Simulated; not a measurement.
# Run report: Na2Te, single-point calculation

System: Na2Te (3 atoms in the cell).
Method: independent-particle optics of PBE with spin-orbit coupling bands, plane waves, PAW.

The structure was built on a prototype by a generator. The geometry comes from this level: r2SCAN.

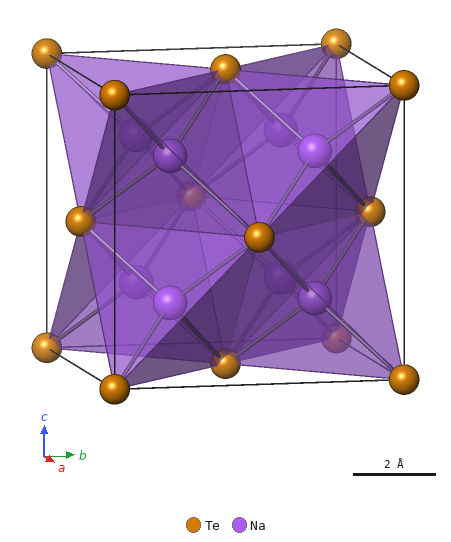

Fig. 1: The input geometry (polyhedral view of the cell 4 times as large as that of the calculation, set on its symmetry axes, seen slightly off an axis; polyhedra are completed across the faces of the cell). An atom can appear more than once, as a periodic image.

Input
```yaml
crystal:
  lattice:
    - [0.0, 3.6390806151, 3.6390806151]
    - [3.6390806151, 0.0, 3.6390806151]
    - [3.6390806151, 3.6390806151, 0.0]
  atoms:
    - { symbol: Te, position: [0.0, 0.0, 0.0] }
    - { symbol: Na, position: [0.25, 0.25, 0.25] }
    - { symbol: Na, position: [0.75, 0.75, 0.75] }
kpoints:
  mp_grid: { grid: [4, 4, 4] }
hamiltonian:
  xc: pbe
scf:
  occupations: { method: fixed }
  n_extra_bands: 28
magnetization:
  noncollinear: true
  spin_orbit: true
output:
  optics: { e_range: [0, 14], de: 0.05, sigma: 0.1, bands: scf }
```

Run as:
```bash
dft run input.yaml --threads 4 --pin off --max-ram 3686MiB --backend cpu --events-out ev --progress --plain --runs-dir out
```

The program's output
```
scf.n_extra_bands = 28 over 34 filled bands (N_el = 34.0): the run solves 62 bands
Engine: dft, aarch64-unknown-linux-gnu
Pseudopotentials: kind: paw_fr
Pseudopotential: Te, paw_fr, valence charge 16, recommended cutoff 420 eV (normal), Te.paw#standard-fr
Pseudopotential: Na, paw_fr, valence charge 9, recommended cutoff 420 eV (normal), Na.paw#standard-fr
Functional definition: PBE
  parameter kappa = 0.804
  parameter beta = 0.06672455060314922
  exchange = pbe_x(kappa = kappa, mu = beta*pi^2/3)
  correlation = pbe_c(beta = beta)
non-collinear run that drives no moment, with spin-orbit: no starting moment large enough to seed its density (crystal.atoms[].spin), no starting occupations that ask for one, no magnetisation constraint and no magnetic field, so the semilocal B_xc is pinned to zero
Crystal: 3 atoms, lattice volume = 96.384 Å³
Basis set: ecut = 420 eV, 1893 PW (Γ)
Bands: 62, of which v1, the nominal top of the filled ones, is band 34 counted from 1 (33 counted from 0)
Symmetry: 48 space group operations + 48 with time reversal
Magnetic group: BNS 225.117 (UNI 1619), of the structure as read, at distance tolerance 4.6e-5 Å
k-points: 8 of 64
Projection manifold: j_resolved (fully-relativistic pseudo-atomic orbitals)
Non-local potential: Te, projectors of the file, l = 0: 2, l = 1: 4, l = 2: 4, l = 3: 4
Non-local potential: Na, projectors of the file, l = 0: 3, l = 1: 4, l = 2: 2
PAW form: soft (Blöchl's): semilocal exchange-correlation on the pseudo side does not see the compensation charge
PAW one-centre angular grid: Te, 590 points (default); XC on 64 Gauss nodes
PAW one-centre angular grid: Na, 110 points (default); XC on 185 of its mesh's 2595 points in the sphere
Initial density: superposition of atomic densities (chi_scale 0.1, normalization cell, long waves kept (reshape's long-wave potential 0.00 eV rms))
Initial wavefunctions: pseudopotential atomic-orbital guess
Functional: x = pbe(κ = 0.804, μ = 0.2195149727645171), c = pbe(β = 0.06672455060314922)
SCF iter   1: F=—  HF=-9958.956736 eV  |F-HF|=—  |Δ(HF+E_count)|=         —  Δρ=3.98e-2  dr2=1.42e0  dr2_m=0.00e0 (ungated)  ethr=3.10e-3  |M|=0.00e0 ∫|m|=0.00e0 μB  |m|>n=0.0e0 m-floor=0.0e0 τ_xc=0.0e0  β_m=0.30  ⟨swp⟩=4.9  Hψ=933  notcnv=0  defer=182
preconditioner: auto → none  [insulator: Δε(μ)=1.286 eV  Ē_g=12.626 eV  n_scr=14 (ndim 8)  ℏωp=10.7 eV  f_vac=0.042  ε∞_Penn≈1.7]
SCF iter   2: F=—  HF=-9958.445670 eV  |F-HF|=—  |Δ(HF+E_count)|=   5.11e-1  Δρ=1.99e-2  dr2=3.35e-1  dr2_m=0.00e0 (ungated)  ethr=3.10e-3  |M|=0.00e0 ∫|m|=0.00e0 μB  |m|>n=0.0e0 m-floor=0.0e0 τ_xc=0.0e0  β_m=0.41  ⟨swp⟩=3.0  Hψ=421  notcnv=0  defer=182
SCF iter   3: F=—  HF=-9958.346506 eV  |F-HF|=—  |Δ(HF+E_count)|=   9.92e-2  Δρ=5.03e-3  dr2=2.87e-2  dr2_m=0.00e0 (ungated)  ethr=9.86e-4  |M|=0.00e0 ∫|m|=0.00e0 μB  |m|>n=0.0e0 m-floor=0.0e0 τ_xc=0.0e0  β_m=0.59  ⟨swp⟩=2.0  Hψ=265  notcnv=0  defer=182
SCF iter   4: F=—  HF=-9958.349516 eV  |F-HF|=—  |Δ(HF+E_count)|=   3.01e-3  Δρ=7.77e-4  dr2=9.24e-4  dr2_m=0.00e0 (ungated)  ethr=8.46e-5  |M|=0.00e0 ∫|m|=0.00e0 μB  |m|>n=0.0e0 m-floor=0.0e0 τ_xc=0.0e0  β_m=0.58  ⟨swp⟩=2.9  Hψ=233  notcnv=0  defer=190
SCF iter   5: F=—  HF=-9958.349911 eV  |F-HF|=—  |Δ(HF+E_count)|=   3.95e-4  Δρ=1.90e-4  dr2=2.74e-5  dr2_m=0.00e0 (ungated)  ethr=2.72e-6  |M|=0.00e0 ∫|m|=0.00e0 μB  |m|>n=0.0e0 m-floor=0.0e0 τ_xc=0.0e0  β_m=0.79  ⟨swp⟩=2.5  Hψ=215  notcnv=0  defer=190
SCF iter   6: F=—  HF=-9958.349961 eV  |F-HF|=—  |Δ(HF+E_count)|=   5.05e-5  Δρ=2.24e-5  dr2=1.20e-6  dr2_m=0.00e0 (ungated)  ethr=8.05e-8  |M|=0.00e0 ∫|m|=0.00e0 μB  |m|>n=0.0e0 m-floor=0.0e0 τ_xc=0.0e0  β_m=0.78  ⟨swp⟩=2.1  Hψ=222  notcnv=0  defer=190
SCF iter   7: F=—  HF=-9958.349943 eV  |F-HF|=—  |Δ(HF+E_count)|=   1.89e-5  Δρ=2.69e-6  dr2=4.06e-9  dr2_m=0.00e0 (ungated)  ethr=3.52e-9  |M|=0.00e0 ∫|m|=0.00e0 μB  |m|>n=0.0e0 m-floor=0.0e0 τ_xc=0.0e0  β_m=0.81  ⟨swp⟩=2.0  Hψ=302  notcnv=0  defer=174
SCF iter   8: F=—  HF=-9958.349943 eV  |F-HF|=—  |Δ(HF+E_count)|=   5.84e-9  Δρ=4.74e-7  dr2=2.34e-10  dr2_m=0.00e0 (ungated)  ethr=1.19e-11  |M|=0.00e0 ∫|m|=0.00e0 μB  |m|>n=0.0e0 m-floor=0.0e0 τ_xc=0.0e0  β_m=0.89  ⟨swp⟩=2.4  Hψ=275  notcnv=0  defer=174
SCF iter   9: F=-9958.349943 eV  HF=-9958.349943 eV  |F-HF|=3.64e-12  |Δ(HF+E_count)|=  8.33e-10  Δρ=6.15e-8  dr2=3.87e-12  dr2_m=0.00e0 (ungated)  ethr=1.00e-12  |M|=0.00e0 ∫|m|=0.00e0 μB  |m|>n=0.0e0 m-floor=0.0e0 τ_xc=0.0e0  ⟨swp⟩=14.6  Hψ=1944  notcnv=0
SCF 1 converged in 9 iterations: F = -9958.349943 eV  dr2 = 3.87e-12
  greatest PAW one-centre occupation: 0.999 electrons in one spin orbital (limit 2), on the Na atom at site 2 (counted from 0), in its partial waves of l = 0
Optics k sum: 0 of 8 k-points
Optics k sum: 1 of 8 k-points
Optics k sum: 2 of 8 k-points
Optics k sum: 3 of 8 k-points
Optics k sum: 4 of 8 k-points
Optics k sum: 5 of 8 k-points
Optics k sum: 6 of 8 k-points
Optics k sum: 7 of 8 k-points
Optics k sum: 8 of 8 k-points
Optics k sum: 0 of 8 k-points
Optics k sum: 1 of 8 k-points
Optics k sum: 2 of 8 k-points
Optics k sum: 3 of 8 k-points
Optics k sum: 4 of 8 k-points
Optics k sum: 5 of 8 k-points
Optics k sum: 6 of 8 k-points
Optics k sum: 7 of 8 k-points
Optics k sum: 8 of 8 k-points
SCF converged after 9 iterations
Magnetization: |M| = 0.0000 μB,  M = (+0.0000, +0.0000, +0.0000) μB
Absolute magnetization: 0.0000 μB (∫|m|)
  site 0: m = (+0.0000, +0.0000, +0.0000) μB, |m| = 0.0000 μB  (R = 1.30 Å)
  site 1: m = (+0.0000, +0.0000, +0.0000) μB, |m| = 0.0000 μB  (R = 1.30 Å)
  site 2: m = (+0.0000, +0.0000, +0.0000) μB, |m| = 0.0000 μB  (R = 1.30 Å)
Free energy (F): -9958.349943 eV
Harris-Foulkes:  -9958.349943 eV  (|F-HF|=3.64e-12)
Internal energy: -9958.349943 eV  (E = F + TS)
E sigma→0 (E₀):  -9958.349943 eV
Fermi energy:    3.088366 eV
--- Per-component energies (eV) ---
  E_band       = -751.293026
  E_kinetic    = 423.197604
  E_local      = -4330.286443  (includes V_loc(G=0)·N_el)
  E_nonlocal   = -78.894259
  E_hartree    = 1950.651026
  E_xc         = -203.145608
  E_vxc        = -205.468904  (∫ρ·V_xc dr)
  E_paw        = -5192.447696  (= ΣΔE_a)
  E_vpaw       = -461.142850  (= ΣTr[D̂ρ^β])
  E_aug_tail   = -0.000300  (compensation charges beyond the density's cutoff)
  E_ewald      = -2527.424266
  E_smearing   = -0.000000  (= −TS)
  E_closure    = -0.000000  (closes the sum)
  Σ components = -9958.349943   (vs F -9958.349943, Δ=0.00e0)
--- Band table (eV; the first three rows and the last of 8) ---
  k-point 0: bands = ["-48.2158", "-48.2158", "-48.2131", "-48.2131", "-32.5674", "-32.5674", "-32.5674", "-32.5674", "-31.1056", "-31.1056", "-31.1018", "-31.1018", "-31.1018", "-31.1018", "-20.2639", "-20.2639", "-20.2450", "-20.2450", "-20.0858", "-20.0858", "-20.0858", "-20.0858", "-20.0664", "-20.0664", "-20.0664", "-20.0664", "-6.3083", "-6.3083", "2.3317", "2.3317", "3.0884", "3.0884", "3.0884", "3.0884", "4.9350", "4.9350", "8.5901", "8.5901", "8.5901", "8.5901", "8.5964", "8.5964", "10.4277", "10.4277", "10.4277", "10.4277", "11.7108", "11.7108", "11.7602", "11.7602", "11.7602", "11.7602", "11.9247", "11.9247", "14.3744", "14.3744", "19.3553", "19.3553", "19.9900", "19.9900", "19.9900", "19.9900"]
  k-point 1: bands = ["-48.2154", "-48.2154", "-48.2135", "-48.2135", "-32.5673", "-32.5673", "-32.5673", "-32.5673", "-31.1056", "-31.1056", "-31.1018", "-31.1018", "-31.1017", "-31.1017", "-20.2615", "-20.2615", "-20.2482", "-20.2482", "-20.0836", "-20.0836", "-20.0831", "-20.0831", "-20.0699", "-20.0699", "-20.0694", "-20.0694", "-6.1963", "-6.1963", "1.6239", "1.6239", "2.5739", "2.5739", "2.9790", "2.9790", "6.0939", "6.0939", "8.4259", "8.4259", "8.6980", "8.6980", "8.7089", "8.7089", "10.0326", "10.0326", "10.0571", "10.0571", "10.8604", "10.8604", "13.8043", "13.8043", "13.9662", "13.9662", "14.0106", "14.0106", "15.8747", "15.8747", "15.9719", "15.9719", "16.1198", "16.1198", "16.5956", "16.5956"]
  k-point 2: bands = ["-48.2144", "-48.2144", "-48.2144", "-48.2144", "-32.5673", "-32.5673", "-32.5672", "-32.5672", "-31.1055", "-31.1055", "-31.1017", "-31.1017", "-31.1017", "-31.1017", "-20.2553", "-20.2553", "-20.2552", "-20.2552", "-20.0778", "-20.0778", "-20.0770", "-20.0770", "-20.0768", "-20.0768", "-20.0759", "-20.0759", "-6.0764", "-6.0764", "0.9788", "0.9788", "2.4397", "2.4397", "2.8803", "2.8803", "6.3384", "6.3384", "8.3249", "8.3249", "8.3391", "8.3391", "8.8954", "8.8954", "11.4589", "11.4589", "12.1985", "12.1985", "12.2536", "12.2536", "12.2708", "12.2708", "12.2827", "12.2827", "13.1292", "13.1292", "16.8648", "16.8648", "17.8287", "17.8287", "17.9001", "17.9001", "18.1993", "18.1993"]
  k-point 7: bands = ["-48.2144", "-48.2144", "-48.2144", "-48.2144", "-32.5673", "-32.5673", "-32.5673", "-32.5673", "-31.1055", "-31.1055", "-31.1017", "-31.1017", "-31.1017", "-31.1017", "-20.2565", "-20.2565", "-20.2559", "-20.2559", "-20.0857", "-20.0857", "-20.0848", "-20.0848", "-20.0683", "-20.0683", "-20.0683", "-20.0683", "-6.0001", "-6.0001", "1.3529", "1.3529", "1.7939", "1.7939", "2.1985", "2.1985", "6.9746", "6.9746", "8.5053", "8.5053", "8.5816", "8.5816", "8.6328", "8.6328", "11.5349", "11.5349", "11.7290", "11.7290", "12.9508", "12.9508", "12.9937", "12.9937", "15.0317", "15.0317", "15.8844", "15.8844", "15.8892", "15.8892", "15.9905", "15.9905", "16.2633", "16.2633", "16.7957", "16.7957"]
```

File optics_head.txt
```
# E[eV]	eps2_xx	eps2_yy	eps2_zz	eps2_xy	eps2_xz	eps2_yz	eps1_xx	eps1_yy	eps1_zz	eps1_xy	eps1_xz	eps1_yz	loss_summed_bands_xx	loss_summed_bands_yy	loss_summed_bands_zz
# format = dft-optics/6
# eps_inf(xx yy zz) = 4.798564 4.798564 4.798564
# eps_inf_bands = summed_by_request
# eps_inf_summed_bands(xx yy zz) = 4.798564 4.798564 4.798564
# k_sum = mesh_cells
# eps2_relative_error = 0.0043
# eps_inf_relative_error = 0.0037
# f_sum_n_eff(xx yy zz) = 9.439961 9.439961 9.439961 of n_electrons = 34.000000
# f_sum_n_eff_momentum_only(xx yy zz) = 7.251236 7.251236 7.251236
# loss_f_sum_n_eff(xx yy zz) = 9.440886 9.440886 9.440886
# perfect_screening_sum(xx yy zz) = 0.791604 0.791604 0.791604
# perfect_screening_sum_on_rows(xx yy zz) = 0.791604 0.791604 0.791604
# the maxima of the summed bands' own loss function (the loss_summed_bands columns) are measured between the rows too: peak_sampling_summed_bands says what part of their heights the rows count for, and missed_extrema_summed_bands lists those of which they count for under four fifths, the half width
# peak_sampling_summed_bands_xx(least_part_sampled least_sampled_at_ev n_extrema n_missed) = 9.966073e-1 4.7144981337302285 11 0
# peak_sampling_summed_bands_yy(least_part_sampled least_sampled_at_ev n_extrema n_missed) = 9.966073e-1 4.714498133730228 11 0
# peak_sampling_summed_bands_zz(least_part_sampled least_sampled_at_ev n_extrema n_missed) = 9.966073e-1 4.714498133730229 11 0
# n_bands = 62
# the loss_summed_bands columns' heights are not shown to be converged in n_bands (the SCF's count)
# valid_up_to_ev = 12.844364
# loss_band_truncation_warned_of = loss_summed_bands_xx loss_summed_bands_yy loss_summed_bands_zz
# least_direct_gap_ev = 1.846650e0 at k(fractional) = 0.000000 0.000000 0.000000, k_point = 0, channel = 0, bands = 33 34 (counted from 0)
# evaluated_top_ev = 68.750000
# all_electron_strengths = true
```

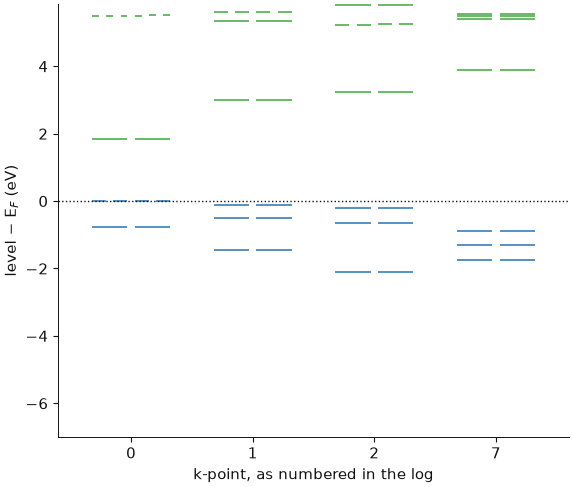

Fig. 2: Kohn–Sham levels near the Fermi level (dotted) at the few k-points that the log prints; levels within 0.02 eV of each other stand side by side. Among these points the highest filled and lowest empty levels are 1.85 eV apart, which is the gap on the mesh.

Summary

- outcome: converged
- space group (tolerance 0.01 Å): Fm-3m (225)
- electrons treated: 34
- free energy: −9958.3499 eV
- Fermi energy: 3.088 eV
- gap on the k-point mesh: 1.85 eV
- net moment of the cell: 0.00 μB
- integrated absolute moment: 0.00 μB
- hardware: 4 threads of Arm Neoverse V2, 24 GiB of memory available, shared host
- wall time: 14 s (CPU time 41 s)
- peak memory: 0.76 GiB
